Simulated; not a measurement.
# States layer by layer in Mg/Mo(110)

The density of states of Mg/Mo(110), projected onto the atoms of each layer (PBE, 6 × 6 k-points in the plane). Symbols along the top name the layers, the dashed line is the Fermi level. The brightest or darkest 1 % of values share one colour.

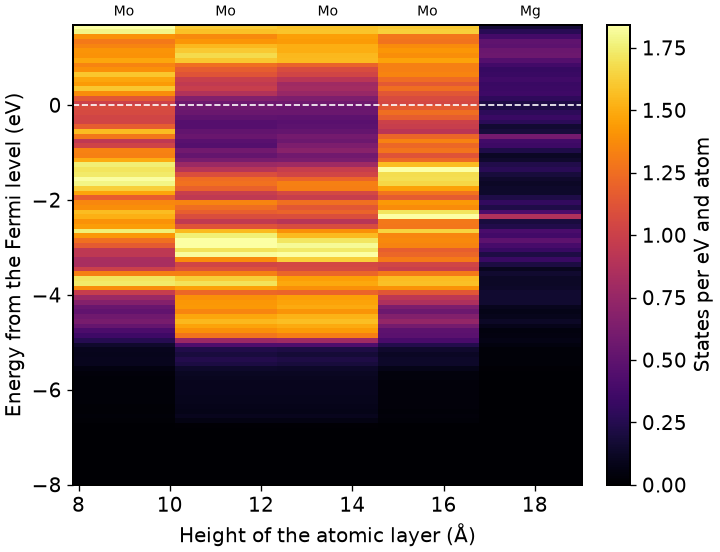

The filled Mg states in this window gather around −2.6 eV: 44 % of them lie within 0.75 eV of it. Within 1 eV of the Fermi level the Mo layer at 9.0 Å has the most states, 1.27 per eV and atom, and the Mg layer at 17.9 Å (one atom a cell, where full layers have four) the fewest, 0.32. There is one Mg atom to 28.1 Å² of surface. Mg sits on the upper face alone, in hollows; whether it would rather sit elsewhere isn't told here. The lower face is bare. Only some of the empty bands were computed, so the map stops below the last of them and may lack states near its top.

Measured cost: 5.3 min on 4 threads of Arm Neoverse V2, shared host (relaxation of atoms and DOS, PBE, MgMo16, 17 atoms, k-mesh 6×6×1, cutoff 420 eV).
